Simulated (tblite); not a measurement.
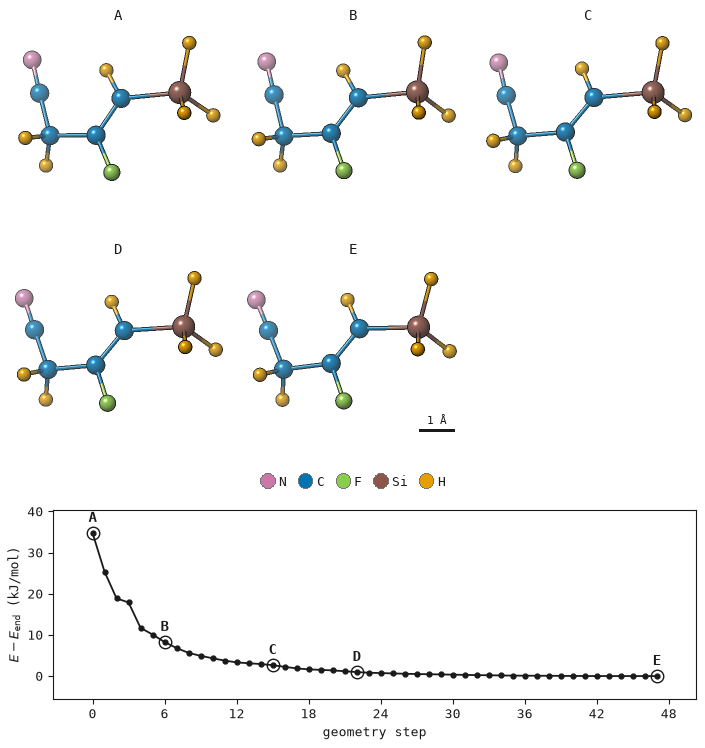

Frames of a relaxation of C4H6FNSi, marked on the history of the run. Style: ball-and-stick. Shown at a tilt.

Method: GFN2-xTB geometry optimisation, gas phase (tblite 0.8.0). 

What happens along the run?

Answer. The N atom moves most after the best rigid fit: 0.37 Å. By element the largest moves are N 0.37 Å, H 0.26 Å, C 0.21 Å, F 0.20 Å, Si 0.12 Å. Among the contacts that change: C–C 1.475 → 1.439 Å, C–F 1.391 → 1.359 Å, C–C 1.480 → 1.506 Å, C–Si 1.865 → 1.887 Å. Bond angles that change, for instance: C–C–C 117.0° → 129.4°, C–C–F 120.9° → 110.4°, H–Si–H 106.3° → 110.5°. The energy falls by 34.8 kJ/mol in 47 geometry steps. From step 0 to 6: the F atom moves most (0.12 Å), energy −26.5 kJ/mol. From step 6 to 15: an H atom moves most (0.12 Å), energy −5.62 kJ/mol. From step 15 to 22: the N atom moves most (0.15 Å), energy −1.68 kJ/mol. From step 22 to 47: an H atom moves most (0.10 Å), energy −0.97 kJ/mol.

| step | E − E(0), kJ/mol |
| --- | --- |
| 0 | 0.00 |
| 1 | -9.40 |
| 2 | -15.90 |
| 3 | -16.89 |
| 4 | -23.06 |
| 5 | -24.68 |
| 6 | -26.51 |
| 7 | -27.97 |
| 8 | -29.14 |
| 9 | -29.86 |
| 10 | -30.45 |
| 12 | -31.44 |
| 14 | -31.85 |
| 16 | -32.53 |
| 18 | -33.15 |
| 20 | -33.41 |
| 22 | -33.81 |
| 24 | -34.05 |
| 26 | -34.22 |
| 28 | -34.33 |
| 29 | -34.38 |
| 31 | -34.50 |
| 33 | -34.59 |
| 35 | -34.67 |
| 37 | -34.70 |
| 39 | -34.73 |
| 41 | -34.77 |
| 43 | -34.78 |
| 45 | -34.78 |
| 47 | -34.78 |

Timing: the GFN2-xTB geometry optimisation behind this (13 atoms in its input) took 0.42 s of wall time on one thread of Arm Neoverse N1, with a peak memory of 0.18 GiB. The host was shared with other jobs.
